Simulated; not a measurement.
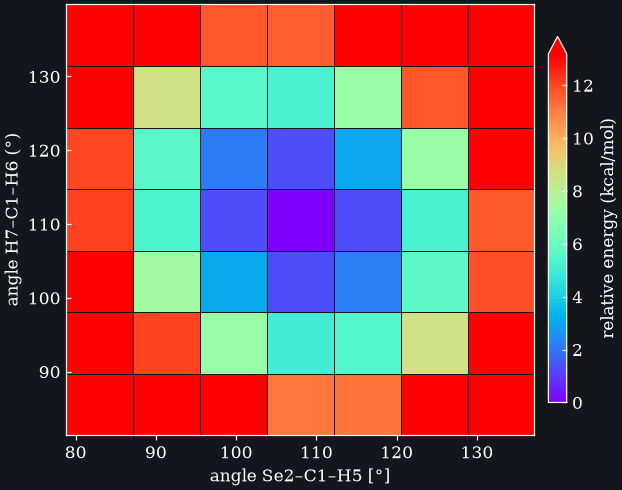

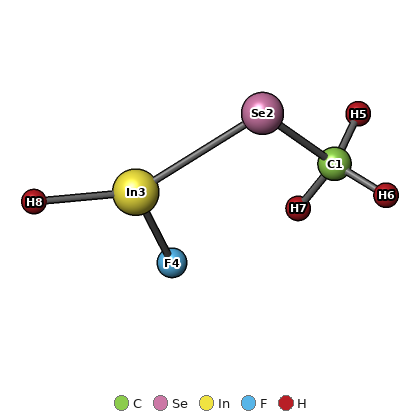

Energy landscape of CH₄FInSe, SMILES C[Se][InH][F]. Coordinates scanned: (1) angle Se2–C1–H5; (2) angle H7–C1–H6. Nothing is relaxed (all other coordinates rigid). The grid has 7 × 7 points. Energies: kcal/mol, counted from the lowest grid point. Theory: RKS PBE-D4/def2-SVP.

In the figure: one coloured cell a grid point, one colour for all values above the top of the scale. The second picture is the structure at the lowest point.

**Where are the wells?**

The lowest grid point is at angle Se2–C1–H5 = 108.0°, angle H7–C1–H6 = 110.6°. It is the only kind of minimum in the scanned range. The highest grid point, angle Se2–C1–H5 = 83.0°, angle H7–C1–H6 = 85.6°, lies 27.1 kcal/mol above the lowest. Round the minimum the valley is somewhat tilted: raising angle Se2–C1–H5 shifts the best value of angle H7–C1–H6 downwards (coupling k₁₂/√(k₁₁k₂₂) about 0.2).

Each point was launched as `dft run input.yaml --threads 1 --pin off --max-ram 2560MiB --backend cpu --events-out ev --progress --plain --runs-dir out`. The whole map (49 points run) took 11 min on 1 thread of Arm Neoverse V2, on a shared host.
